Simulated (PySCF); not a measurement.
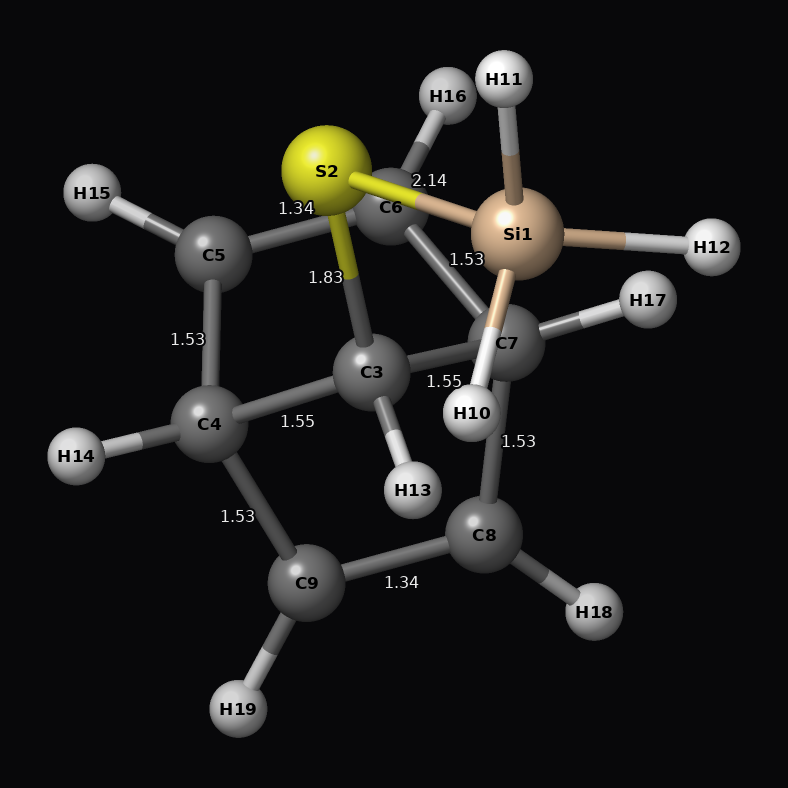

Bond lengths are marked in Å; every bond is drawn as one stick. The computed structure is the end point of a PBE0-D3(BJ)/def2-SVP optimisation. No frequency run is at hand to confirm it as a minimum.

Which of the marked bonds are single, double, triple or aromatic?

Si1–S2 single; S2–C3 single; C3–C4 single; C3–C7 single; C4–C5 single; C4–C9 single; C5–C6 double; C6–C7 single; C7–C8 single; C8–C9 double.

Write the SMILES.

[SiH3]S[C@H]1[C@H]2C=C[C@@H]1C=C2

The PBE0-D3(BJ)/def2-SVP geometry optimisation behind this (19 atoms in its input) needed 6.5 min of wall time on one thread of Intel Xeon Platinum 8175M, with a peak memory of 0.87 GiB. The host was shared with other jobs.
